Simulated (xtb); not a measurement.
## Geometry relaxation of C$_{3}$H$_{7}$Cl$_{2}$Ga (part 4 of 4)

C$_{3}$H$_{7}$Cl$_{2}$Ga (GaCl2(iPr)), SMILES C[CH](C)[Ga]([Cl])[Cl]; GFN1-xTB (xtb 6.7.1).  The settings are looser than a standard set-up, so the numbers are not reference values.

Geometry of the input (Å):
```
Ga 1.2976  1.4195  -0.0115
Cl 3.3495  1.6310  0.0071
Cl 0.2267  3.1266  -0.0600
C  0.2357  -0.5279  -0.0332
C  -0.6750  -0.5291  -1.1825
C  -0.5695  -0.5462  1.3616
H  1.0176  -1.2143  -0.1267
H  -0.2683  -0.4135  -2.2116
H  -1.3613  0.3408  -1.2782
H  -1.2762  -1.3398  -1.1274
H  -1.0710  -1.5058  1.3031
H  0.1477  -0.5636  2.0519
H  -1.2220  0.2818  1.4460
```

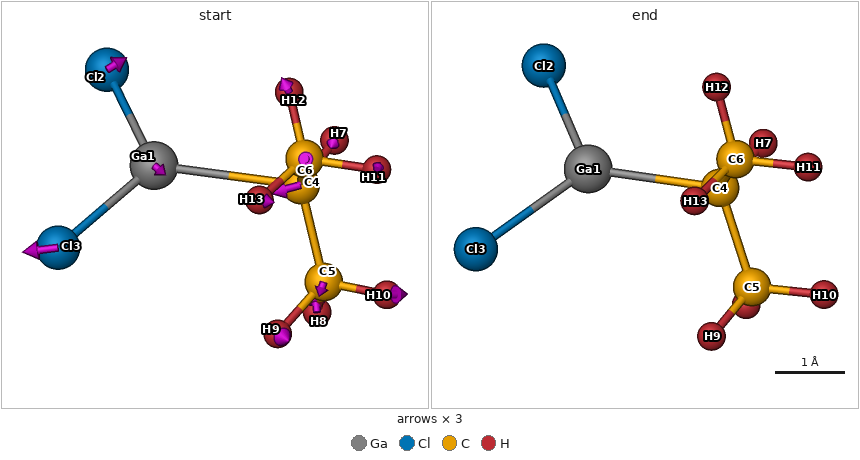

Before (left) and after (right) the relaxation, at one scale (ball-and-stick view, seen at a tilt). The pink arrows give the displacements, magnified 3 times. The largest move after the best rigid fit is that of Cl3, 0.18 Å. By element the largest moves are Cl 0.18 Å, C 0.16 Å, H 0.13 Å, Ga 0.08 Å. Among the contacts that change: Ga1–C4 2.218 → 2.012 Å, Ga1–Cl3 2.016 → 2.156 Å, C6–H12 0.996 → 1.094 Å, Ga1–Cl2 2.063 → 2.155 Å. Among the angles that change: H8–C5–H9 93.7° → 108.4°, C4–C5–H8 119.9° → 110.3°, C6–C4–H7 116.4° → 107.3°. The energy falls by 1.321 eV in 7 geometry steps. (Atoms are counted from 1 in the order of the input.)

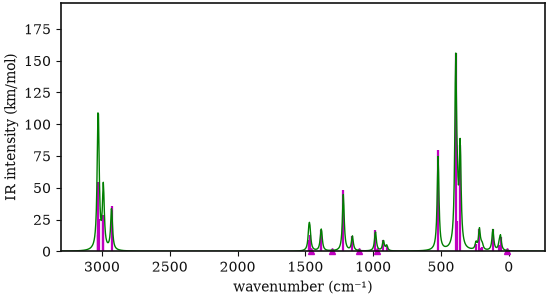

Harmonic infrared spectrum, unscaled: sticks (degenerate modes added up, dark ones marked on the axis) with a Lorentzian envelope of 16 cm⁻¹ full width, scaled to the tallest stick. 33 modes from 10 to 3030 cm⁻¹, none imaginary. The strongest line is at 391 cm⁻¹ (156 km/mol).

## Key numbers

| quantity | value |
| --- | --- |
| outcome | converged |
| electrons treated | 36 |
| total energy | −20.067113 hartree |
| dispersion energy | −0.005525 hartree |
| basis functions | 56 |
| HOMO | −11.63 eV |
| LUMO | −6.45 eV |
| zero-point energy | 0.093388 hartree |
| dipole moment | 4.41 D |
| wavenumbers, lowest and highest | 10 and 3030 cm⁻¹ |
| wall time | 3.5 s |
| peak memory | 0.074 GiB |

## Remarks

Settings noted for this run: method = gfn1-xtb; task = optfreq; opt_level = loose; x = {}; partner = base. These settings are looser than, or depart from, a standard set-up, so the numbers are not reference values for this system. Notes on the run: -1- hessian_numhess: Hessian on incompletely optimized geometry!.

Hardware: one thread of Intel Xeon at 2.5 GHz (Skylake/Cascade Lake). The host was shared with other jobs.
